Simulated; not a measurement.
# IrO: a trial structure relaxed

The task: take a trial cell of IrO to zero force and stress.

Method: DFT PBE, scalar-relativistic, plane waves, PAW.

2 further runs of the same task are left out: 1 that didn't finish, 1 set aside as unsound or not needed.

### 1 Starting point

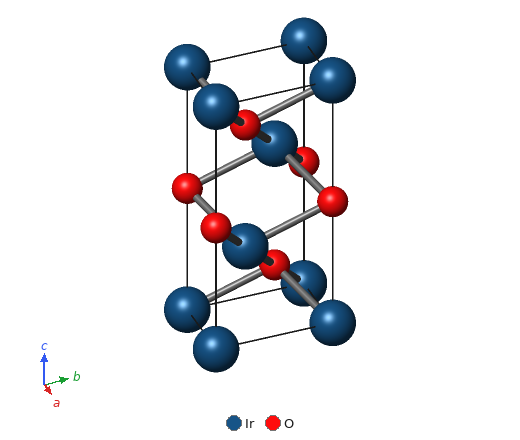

Start, viewed slightly off an axis; iridium blue, oxygen red. Atoms on the faces are drawn again on the opposite ones. The cell drawn here is the conventional one.

As a file:

```
Ir O
1.0
     1.94037    1.12027    2.10973
    -1.94037    1.12027    2.10973
     0.00000   -2.24055    2.10973
Ir O
1 1
Direct
  0.00000 0.00000 0.00000
  0.50000 0.50000 0.50000
```

Recipe of the guess: random cell by space group and Wyckoff sites (R-3m, No. 166). Lengths come from tabulated atomic sizes and are only a guess.

### 2 A first look at the guess

input.yaml

```yaml
crystal:
  lattice:
    - [1.94037172, 1.12027414, 2.1097321]
    - [-1.94037172, 1.12027414, 2.1097321]
    - [0.0, -2.24054827, 2.1097321]
  atoms:
    - { symbol: Ir, position: [0.0, 0.0, 0.0], spin: 1.0 }
    - { symbol: O, position: [0.5, 0.5, 0.5] }
basis:
  ecutwfc: 420
kpoints:
  mp_grid: { grid: [6, 6, 6] }
hamiltonian:
  xc: pbe
scf:
  occupations: { method: gaussian, width: 0.1 }
  lower_state_search: "off"
output:
  forces: true
  stress: true
  eigenvalues: true
  populations: true
magnetization:
  spin_polarized: true
```

Launch:

```console
dft run input.yaml --threads 1 --pin off --max-ram 2560MiB --backend cpu --events-out ev --progress --plain --runs-dir out
```

The program printed (excerpt; [...] marks lines left out):

```text
[...]
SCF converged after 19 iterations
Magnetization: -0.0000 μB (11.5000 up, 11.5000 down)
Absolute magnetization: 0.0000 μB (∫|ρ↑−ρ↓|, with the PAW one-centre terms)
Spin contamination: 0.0000 ħ² per cell (⟨S²⟩ above its minimum at these occupations)
Per-site moments (μB) at R_I (Å): [(-5.9193304155899535e-6, 1.0215351534451778), (-1.1953344330723727e-6, 1.0215351534451778)]
Free energy (F): -12498.038634 eV
[...]
E sigma→0 (E₀):  -12498.031554 eV
Entropy (-TS):   -0.014162 eV (-7.081 meV/atom)
Fermi energy:    13.784215 eV
[...]
--- Forces (eV/Å), atoms counted from 1 ---
  atom   1  Ir    -0.00000000     0.00000000    -0.00000000
  atom   2  O     -0.00000000    -0.00000000     0.00000000
[...]
--- Stress (GPa, compression-positive) ---
      -36.442251       0.000000       0.000000
        0.000000     -36.442251       0.000000
        0.000000       0.000000     -23.094785
  P = ⅓ Tr σ = -31.9931 GPa (-319.931 kbar)
--- Band table (eV; the first three rows and the last of 64) ---
  k-point 0 ↑: bands = ["-78.0118", "-34.8795", "-34.8795", "-34.6847", "-4.9304", "10.5651", "10.5651", "10.6493", "10.6493", "11.3024", "11.4884", "13.1347", "13.1347", "13.9616", "27.2281", "30.8430"]
[...]
--- Löwdin populations: 2 sites ---
  site symbol       q [e]    m [muB]
     0     Ir     16.2534    -0.0000
     1      O      6.6459    -0.0000
  spilling = 0.004379 (of n_electrons = 23.000000)
```

Run time: 1.7 s. Hardware: 1 thread of Intel Xeon 6975P-C (Granite Rapids), shared host; peak memory 0.32 GiB.

By site:

```csv
atom,Löwdin electrons
Ir1,16.25
O2,6.65
```

The probe gives pressure -32.0 GPa, largest force 0.00 eV/Å, gap on this mesh none (metal). A guess like this is first relaxed loosely on the coarse mesh.

### 3 A loose first relaxation

Edit input.yaml of step 2 so:

```diff
@@ -24 +24,6 @@
   spin_polarized: true
+relax:
+  adjacent_minimum: "off"
+  f_tol: 0.04
+  max_steps: 70
+  cell: { stress_tol: 0.4 }
```

Launch:

```console
dft run input.yaml --threads 1 --pin off --max-ram 2560MiB --backend cpu --events-out ev --progress --plain --runs-dir out
```

The program printed:

```text
Warning: RAYON_NUM_THREADS=1 ignored (pool sized by the plan → 1); use --threads N
Engine: dft, x86_64-unknown-linux-gnu
Pseudopotentials: kind: paw
Pseudopotential: Ir, paw, valence charge 17, recommended cutoff 420 eV (normal), Ir.paw
Pseudopotential: O, paw, valence charge 6, recommended cutoff 420 eV (normal), O.paw
Functional definition: PBE
  parameter kappa = 0.804
  parameter beta = 0.06672455060314922
  exchange = pbe_x(kappa = kappa, mu = beta*pi^2/3)
  correlation = pbe_c(beta = beta)
Crystal: 2 atoms, lattice volume = 27.516 Å³
Basis set: ecut = 420 eV, 541 PW (Γ), exchange–correlation on 48×48×48 points (8 copies of the dense FFT grid, shifted against one another)
Bands: 16, of which v1, the nominal top of the filled ones, is band 12 counted from 1 (11 counted from 0)
Symmetry: 12 space group operations
Space group: R-3m (ITA 166), of the structure as read, at distance tolerance 3.0e-5 Å
Magnetic group: BNS 166.97 (UNI 1327), of the structure as read, at distance tolerance 3.0e-5 Å
k-points: 32 of 216
Non-local potential: Ir, projectors of the file, l = 0: 3, l = 1: 2, l = 2: 2, l = 3: 1
Non-local potential: O, projectors of the file, l = 0: 2, l = 1: 2, l = 2: 1
PAW form: soft (Blöchl's): semilocal exchange-correlation on the pseudo side does not see the compensation charge
PAW one-centre angular grid: Ir, 590 points (default); XC on 64 Gauss nodes
PAW one-centre angular grid: O, 110 points (default); XC on 64 Gauss nodes
Initial density: superposition of atomic densities (chi_scale 0.1, normalization cell, long waves kept (reshape's long-wave potential 0.00 eV rms))
Starting moments: Σ|m| = 1 μB on 1 of 2 sites
Initial wavefunctions: pseudopotential atomic-orbital guess
Functional: x = pbe(κ = 0.804, μ = 0.2195149727645171), c = pbe(β = 0.06672455060314922)
SCF iter   1: F=—  HF=-12499.650191 eV  |F-HF|=—  |Δ(HF+E_count)|=         —  Δρ=1.21e-1 (↑9.39e-2 ↓1.21e-1)  dr2=1.50e1  dr2_m=2.16e-1  M=0.417 μB ∫|m|=0.419 μB  β_m=0.30  ethr=3.10e-3  ⟨swp⟩=4.3  Hψ=4391  notcnv=0
preconditioner: auto → none  [metal: Δε(μ)=0.016 eV  Ē_g=10.341 eV  σ=0.100 eV  W_gap=0.09  n_scr=6 (ndim 8)  ℏωp=27.4 eV  f_vac=0.000  D(μ)=2.41/eV (n_scr^D=26)  sad-step TF]
SCF iter   2: F=—  HF=-12498.004784 eV  |F-HF|=—  |Δ(HF+E_count)|=    1.65e0  Δρ=3.06e-2 (↑3.06e-2 ↓2.94e-2)  dr2=2.48e-1  dr2_m=9.75e-2  M=0.515 μB ∫|m|=0.515 μB  β_m=0.30  ethr=3.10e-3  ⟨swp⟩=2.2  Hψ=2297  notcnv=0  defer=19
SCF iter   3: F=—  HF=-12497.995302 eV  |F-HF|=—  |Δ(HF+E_count)|=   9.48e-3  Δρ=2.08e-2 (↑2.08e-2 ↓2.00e-2)  dr2=5.07e-2  dr2_m=6.48e-2  M=0.447 μB ∫|m|=0.448 μB  β_m=0.30  ethr=1.08e-3  ⟨swp⟩=2.1  Hψ=1757  notcnv=0  defer=16
SCF iter   4: F=—  HF=-12498.015127 eV  |F-HF|=—  |Δ(HF+E_count)|=   1.98e-2  Δρ=1.40e-2 (↑1.40e-2 ↓1.35e-2)  dr2=6.08e-3  dr2_m=4.22e-2  M=0.399 μB ∫|m|=0.400 μB  β_m=0.30  ethr=2.21e-4  ⟨swp⟩=2.4  Hψ=1617  notcnv=0  defer=16
SCF iter   5: F=—  HF=-12498.024415 eV  |F-HF|=—  |Δ(HF+E_count)|=   9.29e-3  Δρ=1.03e-2 (↑1.03e-2 ↓9.83e-3)  dr2=7.54e-4  dr2_m=2.51e-2  M=0.373 μB ∫|m|=0.375 μB  β_m=0.30  ethr=2.64e-5  ⟨swp⟩=2.1  Hψ=1570  notcnv=0  defer=16
SCF iter   6: F=—  HF=-12498.028345 eV  |F-HF|=—  |Δ(HF+E_count)|=   3.93e-3  Δρ=8.15e-3 (↑7.87e-3 ↓8.15e-3)  dr2=9.24e-5  dr2_m=1.62e-2  M=0.345 μB ∫|m|=0.347 μB  β_m=0.30  ethr=3.28e-6  ⟨swp⟩=2.1  Hψ=1455  notcnv=0  defer=16
SCF iter   7: F=—  HF=-12498.030769 eV  |F-HF|=—  |Δ(HF+E_count)|=   2.42e-3  Δρ=6.54e-3 (↑6.37e-3 ↓6.54e-3)  dr2=2.92e-5  dr2_m=1.05e-2  M=0.321 μB ∫|m|=0.324 μB  β_m=0.30  ethr=4.02e-7  ⟨swp⟩=2.2  Hψ=1430  notcnv=0  defer=16
SCF iter   8: F=—  HF=-12498.032443 eV  |F-HF|=—  |Δ(HF+E_count)|=   1.67e-3  Δρ=5.29e-3 (↑5.26e-3 ↓5.29e-3)  dr2=2.59e-6  dr2_m=7.03e-3  M=0.300 μB ∫|m|=0.303 μB  β_m=0.30  ethr=1.27e-7  ⟨swp⟩=2.3  Hψ=1537  notcnv=0  defer=16
Mixer restart at iter 8: flushing history
spin-set hold released at iteration 8 (site moments contracting): the magnetisation degrees of freedom join the quasi-Newton model from the next iteration; the mixer history was flushed
SCF iter   9: F=—  HF=-12498.033638 eV  |F-HF|=—  |Δ(HF+E_count)|=   1.19e-3  Δρ=4.41e-3 (↑4.37e-3 ↓4.41e-3)  dr2=4.52e-6  dr2_m=4.86e-3  M=0.281 μB ∫|m|=0.283 μB  β_m=0.47  ethr=1.13e-8  ⟨swp⟩=2.0  Hψ=1764  notcnv=0  defer=16
SCF iter  10: F=—  HF=-12498.036580 eV  |F-HF|=—  |Δ(HF+E_count)|=   2.94e-3  Δρ=2.00e-3 (↑2.00e-3 ↓1.91e-3)  dr2=4.34e-5  dr2_m=9.54e-4  M=0.204 μB ∫|m|=0.206 μB  β_m=0.82  ethr=1.13e-8  ⟨swp⟩=3.2  Hψ=2249  notcnv=0  defer=16
SCF iter  11: F=—  HF=-12498.039016 eV  |F-HF|=—  |Δ(HF+E_count)|=   2.44e-3  Δρ=2.68e-3 (↑2.68e-3 ↓2.43e-3)  dr2=7.21e-3  dr2_m=2.67e-4  M=0.119 μB ∫|m|=0.120 μB  β_m=0.42  ethr=1.13e-8  ⟨swp⟩=3.5  Hψ=2725  notcnv=0  defer=16  recentre
SCF iter  12: F=—  HF=-12498.038007 eV  |F-HF|=—  |Δ(HF+E_count)|=   1.01e-3  Δρ=1.05e-3 (↑9.15e-4 ↓1.05e-3)  dr2=8.13e-5  dr2_m=2.30e-4  M=0.119 μB ∫|m|=0.121 μB  β_m=0.67  ethr=1.13e-8  ⟨swp⟩=3.0  Hψ=2310  notcnv=0  defer=16
SCF iter  13: F=—  HF=-12498.038608 eV  |F-HF|=—  |Δ(HF+E_count)|=   6.01e-4  Δρ=4.71e-4 (↑3.76e-4 ↓4.71e-4)  dr2=6.73e-6  dr2_m=4.15e-5  M=0.004 μB ∫|m|=0.006 μB  β_m=0.83  ethr=1.13e-8  ⟨swp⟩=3.0  Hψ=2691  notcnv=0  defer=16
SCF iter  14: F=—  HF=-12498.038629 eV  |F-HF|=—  |Δ(HF+E_count)|=   2.07e-5  Δρ=2.19e-4 (↑2.19e-4 ↓1.80e-4)  dr2=4.01e-6  dr2_m=8.52e-6  M=-0.003 μB ∫|m|=0.005 μB  β_m=0.92  ethr=1.13e-8  ⟨swp⟩=2.0  Hψ=1894  notcnv=0  defer=15
SCF iter  15: F=—  HF=-12498.038634 eV  |F-HF|=—  |Δ(HF+E_count)|=   4.85e-6  Δρ=6.38e-5 (↑6.38e-5 ↓3.18e-5)  dr2=9.89e-7  dr2_m=4.18e-7  M=-0.005 μB ∫|m|=0.005 μB  β_m=0.96  ethr=1.13e-8  ⟨swp⟩=2.0  Hψ=1597  notcnv=0  defer=15
SCF iter  16: F=—  HF=-12498.038635 eV  |F-HF|=—  |Δ(HF+E_count)|=   9.69e-7  Δρ=1.89e-5 (↑1.89e-5 ↓1.83e-5)  dr2=2.38e-7  dr2_m=1.94e-8  M=-0.001 μB ∫|m|=0.001 μB  β_m=0.82  ethr=4.30e-9  ⟨swp⟩=2.0  Hψ=1713  notcnv=0  defer=15
iter 17 did not close the SCF: its close was put off for a magnetic moment that had not settled (scf_convergence_deferred on its scf_iter line)
SCF iter  17: F=-12498.038634 eV  HF=-12498.038634 eV  |F-HF|=4.10e-9  |Δ(HF+E_count)|=   5.31e-8  Δρ=7.14e-6 (↑5.14e-6 ↓7.14e-6)  dr2=1.15e-8  dr2_m=6.44e-9  M=0.000 μB ∫|m|=0.000 μB  β_m=0.81  ethr=4.35e-10  ⟨swp⟩=5.8  Hψ=4388  notcnv=0
iter 18 did not close the SCF: its close was put off for a magnetic moment that had not settled (scf_convergence_deferred on its scf_iter line)
SCF iter  18: F=-12498.038634 eV  HF=-12498.038634 eV  |F-HF|=3.24e-10  |Δ(HF+E_count)|=   3.09e-9  Δρ=2.36e-6 (↑1.82e-6 ↓2.36e-6)  dr2=4.10e-10  dr2_m=1.02e-9  M=0.000 μB ∫|m|=0.000 μB  β_m=0.90  ethr=4.99e-11  ⟨swp⟩=2.0  Hψ=3023  notcnv=0
SCF iter  19: F=-12498.038634 eV  HF=-12498.038634 eV  |F-HF|=1.60e-10  |Δ(HF+E_count)|=   1.33e-9  Δρ=4.92e-7 (↑4.57e-7 ↓4.92e-7)  dr2=1.97e-10  dr2_m=1.94e-11  M=-0.000 μB ∫|m|=0.000 μB  ethr=1.78e-12  ⟨swp⟩=1.0  Hψ=3004  notcnv=0
WARN: the starting moments were not kept: the SCF closed with an absolute magnetisation of 8.4e-6 μB, where they sum to 1 μB in size (1 site). That is at most 0.1 of that sum. Measured as dr2_m measures the in/out step, that magnetisation stands 3.3e-11 eV from none, at or under the dr2_threshold of 1.0e-7 eV: it is no larger than a step whose dr2_m would equal this threshold. The system may hold no moment; this SCF shows only that its start led to no more than that. To try another start: raise the starting moments (crystal.atoms[].spin, magnetization.per_species, magnetization.initial_magnetization, or on a non-collinear deck that types none of these the spinor_matrix: blocks that start its atoms; where the total moment is fixed, keep their sum and leave initial_magnetization as it is; typed ones take the place of any that the run laid by itself, positive ones on a crystal's lanthanoids without a Hubbard term where scf.initial_density.shell_occupations: [] is typed) or, if the notice of its spin-set hold's release reads "site moments contracting" or "site moments show no strong build", lengthen the hold (scf.mixing.spin_hold: { on: { confirm: 4 } }). Each may lead to a state that holds a moment. A second SCF, from the converged charge density, with the starting moments and any scf.initial_density.shell_occupations laid on it anew, would have followed, and was not run: the deck does not ask for one (magnetization.retry_lost_moments is false, the default). To let it run, set magnetization.retry_lost_moments: true and run the deck again, where that key's refused combinations let it; where memory then withholds it, that run's warning says so.
SCF 1 converged in 19 iterations: F = -12498.038634 eV  dr2 = 1.97e-10
relax step   1: F+E_penalty+E_count = -12498.03863446 eV  Δ(F+E_penalty+E_count) = +0.000e0 eV  max|allowed force component| = 2.104e-30 eV/Å  Δτ_max = 0.0000 Å  P = -31.993 GPa  Ω = 27.516 Å³  (19 SCF iters, dr2 threshold 1.00e-7 eV, accepted)
[... from here on, the SCF cycles and remarks between the steps are left out ...]
relax step   2: F+E_penalty+E_count = -12498.61074742 eV  Δ(F+E_penalty+E_count) = -5.721e-1 eV  max|allowed force component| = 1.052e-30 eV/Å  Δτ_max = 0.0000 Å  P = -16.627 GPa  Ω = 24.111 Å³  energy of the carried Pulay correction = +1.057e-2 eV  (10 SCF iters, dr2 threshold 2.00e-7 eV, accepted)
relax step   3: F+E_penalty+E_count = -12498.70916299 eV  Δ(F+E_penalty+E_count) = -9.842e-2 eV  max|allowed force component| = 1.578e-30 eV/Å  Δτ_max = 0.0000 Å  P = +9.465 GPa  Ω = 21.575 Å³  energy of the carried Pulay correction = +1.919e-2 eV  (10 SCF iters, dr2 threshold 2.00e-7 eV, accepted)
relax step   4: F+E_penalty+E_count = -12498.73059705 eV  Δ(F+E_penalty+E_count) = -2.143e-2 eV  max|allowed force component| = 8.415e-30 eV/Å  Δτ_max = 0.0000 Å  P = -1.321 GPa  Ω = 22.412 Å³  energy of the carried Pulay correction = +1.629e-2 eV  (10 SCF iters, dr2 threshold 2.00e-7 eV, accepted)
relax step   5: F+E_penalty+E_count = -12498.73168743 eV  Δ(F+E_penalty+E_count) = -1.090e-3 eV  max|allowed force component| = 3.813e-30 eV/Å  Δτ_max = 0.0000 Å  P = -0.059 GPa  Ω = 22.312 Å³  energy of the carried Pulay correction = +1.661e-2 eV  (8 SCF iters, dr2 threshold 2.00e-7 eV, accepted)
relax step   6: F+E_penalty+E_count = -12498.72500253 eV  Δ(F+E_penalty+E_count) = +6.685e-3 eV  max|allowed force component| = 1.315e-30 eV/Å  Δτ_max = 0.0000 Å  P = -0.550 GPa  Ω = 22.312 Å³  stress off target by 6.54e-1 GPa  SCF on the basis re-selected at this cell (its energy is not comparable with the rows above)  (6 SCF iters)
relax step   7: F+E_penalty+E_count = -12498.72528738 eV  Δ(F+E_penalty+E_count) = -2.848e-4 eV  max|allowed force component| = 2.419e-29 eV/Å  Δτ_max = 0.0000 Å  P = +0.009 GPa  Ω = 22.259 Å³  energy of the carried Pulay correction = +1.874e-4 eV  (8 SCF iters, dr2 threshold 2.00e-7 eV, accepted)
relax step   8: F+E_penalty+E_count = -12498.72509465 eV  Δ(F+E_penalty+E_count) = +1.927e-4 eV  max|allowed force component| = 2.104e-30 eV/Å  Δτ_max = 0.0000 Å  P = -0.000 GPa  Ω = 22.259 Å³  stress off target by 1.08e-2 GPa  SCF on the basis re-selected at this cell (its energy is not comparable with the rows above)  (4 SCF iters)
basis re-selected at this cell: Δ(F+E_penalty+E_count) = +1.927e-4 eV, ΔP = -0.009 GPa vs the last step (what re-selecting the basis moved, of the pressure what is left beyond the Pulay correction that the steps carried, after the strain that the cell walked since its last selection, with what the two solves' SCF thresholds leave and, on support functions, any second-order correction that the steps lacked; it is no measure of the basis error at this ecutwfc). This SCF's stress stands 1.08e-2 GPa from its target on what of the cell is left free (relax.cell.stress_tol is 4.00e-1 GPa) and its largest allowed force component is 2.10e-30 eV/Å (relax.f_tol is 4.00e-2 eV/Å): within both
SCF converged after 4 iterations
Magnetization: 0.0000 μB (11.5000 up, 11.5000 down)
Absolute magnetization: 0.0000 μB (∫|ρ↑−ρ↓|, with the PAW one-centre terms)
Spin contamination: 0.0000 ħ² per cell (⟨S²⟩ above its minimum at these occupations)
Per-site moments (μB) at R_I (Å): [(2.84953139346432e-7, 0.9457249543802676), (1.3237446846893504e-7, 0.9457249543802676)]
Free energy (F): -12498.725095 eV
Harris-Foulkes:  -12498.725095 eV  (|F-HF|=8.55e-11)
Internal energy: -12498.718430 eV  (E = F + TS)
E sigma→0 (E₀):  -12498.721762 eV
Entropy (-TS):   -0.006665 eV (-3.332 meV/atom)
Fermi energy:    18.910101 eV
--- Per-component energies (eV) ---
  E_band       = -133.769943
  E_kinetic    = 796.845064
  E_local      = -1464.308746  (includes V_loc(G=0)·N_el)
  E_nonlocal   = 122.352614
  E_hartree    = 534.843747
  E_xc         = -339.626617
  E_vxc        = -391.415254  (∫ρ·V_xc dr)
  E_paw        = -9380.836886  (= ΣΔE_a)
  E_vpaw       = -266.933560  (= ΣTr[D̂ρ^β])
  E_aug_tail   = 0.002379  (compensation charges beyond the density's cutoff)
  E_ewald      = -2767.989985
  E_smearing   = -0.006665  (= −TS)
  E_closure    = 0.000000  (closes the sum)
  Σ components = -12498.725095   (vs F -12498.725095, Δ=0.00e0)
--- Forces (eV/Å), atoms counted from 1 ---
  atom   1  Ir     0.00000000     0.00000000     0.00000000
  atom   2  O     -0.00000000     0.00000000     0.00000000
  max |Σ_I F_I| component: 4.21e-30 eV/Å
--- Stress (GPa, compression-positive) ---
        0.004835       0.000000      -0.000000
       -0.000000       0.004835      -0.000000
       -0.000000      -0.000000      -0.010818
  P = ⅓ Tr σ = -0.0004 GPa (-0.004 kbar)
--- Band table (eV; the first three rows and the last of 64) ---
  k-point 0 ↑: bands = ["-73.2487", "-30.1269", "-30.1269", "-29.9009", "-1.8100", "14.4821", "14.4821", "14.4955", "14.4955", "15.5189", "16.2467", "17.8416", "17.8416", "19.3298", "32.5953", "37.8481"]
  k-point 1 ↑: bands = ["-73.2462", "-30.1648", "-30.1229", "-29.9212", "-1.5591", "12.4473", "13.3474", "14.7584", "15.0796", "15.7421", "17.3087", "18.6345", "18.8439", "19.9341", "32.0392", "35.1788"]
  k-point 2 ↑: bands = ["-73.2413", "-30.2574", "-30.1150", "-29.9437", "-1.0108", "10.3999", "12.2657", "14.1312", "15.5941", "17.0144", "18.2868", "19.8122", "20.4114", "21.7834", "28.6029", "32.2447"]
  k-point 31 ↓: bands = ["-73.2211", "-30.2439", "-30.2439", "-30.1974", "-0.0871", "10.4678", "10.7180", "10.7180", "19.0456", "19.5846", "19.5846", "21.5296", "21.5296", "23.0128", "28.2142", "28.2142"]
--- Relaxed structure (6 steps of the walk, 6 accepted, 2 SCFs on fresh bases) ---
  F+E_penalty+E_count = -12498.72509465 eV   max|allowed force component| = 2.104e-30 eV/Å   (the final SCF, on the basis selected at the relaxed cell)
  cell:  # Å, volume = 22.2587 Å³
    - [1.7814671590651905, 1.0285305454382323, 2.0246674967290192]
    - [-1.7814671590651905, 1.0285305454382323, 2.0246674967290192]
    - [9.071919277823091e-34, -2.0570610860780647, 2.024667499166605]
  atoms:
    - { symbol: Ir, position: [-1.9584277186249924e-34, -1.3380794617060802e-34, -1.6482535938437741e-34] }
    - { symbol: O, position: [0.4999999999999999, 0.4999999999999999, 0.49999999999999994] }
--- Löwdin populations: 2 sites ---
  site symbol       q [e]    m [muB]
     0     Ir     16.2334     0.0000
     1      O      6.6594     0.0000
  spilling = 0.004661 (of n_electrons = 23.000000)
```

Run time: 8.3 s. Hardware: 1 thread of Intel Xeon 6975P-C (Granite Rapids), shared host; peak memory 0.33 GiB.

The steps of the relaxation:

| step | E - E(step 1) (eV/cell) | largest force component (eV/Å) | pressure (GPa) | volume (Å³) |
| --- | --- | --- | --- | --- |
| 1 | 0.0000 | 0.0000 | -31.99 | 27.52 |
| 2 | -0.5721 | 0.0000 | -16.63 | 24.11 |
| 3 | -0.6705 | 0.0000 | 9.46 | 21.57 |
| 4 | -0.6920 | 0.0000 | -1.32 | 22.41 |
| 5 | -0.6931 | 0.0000 | -0.06 | 22.31 |
| 6 | -0.6864 | 0.0000 | -0.55 | 22.31 |
| 7 | -0.6867 | 0.0000 | 0.01 | 22.26 |
| 8 | -0.6865 | 0.0000 | 0.00 | 22.26 |

Step 1 is the start. Steps 6, 8 each repeat the geometry before them on a plane-wave basis chosen anew, so the energy can jump there without any move.

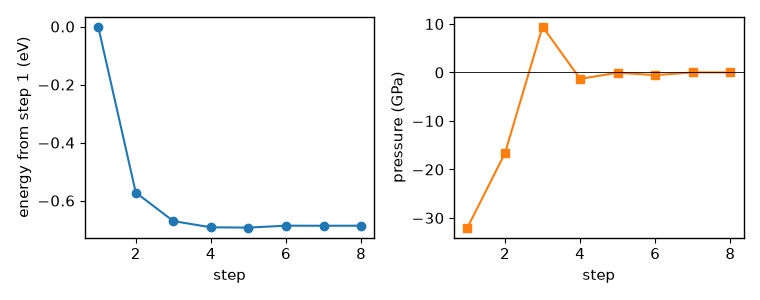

Energy and pressure along the relaxation.

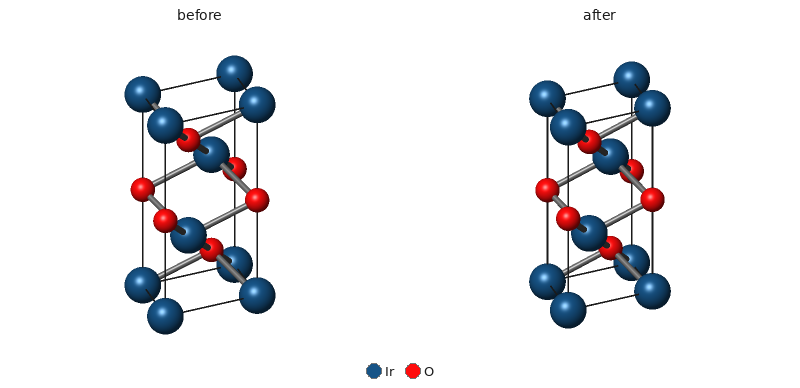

Before and after, at one scale.

Lengths and angles in the start's conventional setting:

|  | before | after | change |
| --- | --- | --- | --- |
| a (Å) | 3.881 | 3.563 | -8.2 % |
| b (Å) | 3.881 | 3.563 | -8.2 % |
| c (Å) | 6.329 | 6.074 | -4.0 % |
| volume (Å³/atom) | 13.76 | 11.13 | -19.1 % |
| shortest distance (Å) | 2.476 | 2.293 | -7.4 % |
| space group (0.01 Å) | R-3m | R-3m | same |

The run keeps the 12 symmetry operations of the start, so it could not have lowered the symmetry.

By site:

```csv
atom,Löwdin electrons
Ir1,16.23
O2,6.66
```

(Continued in part 2 of 4.)
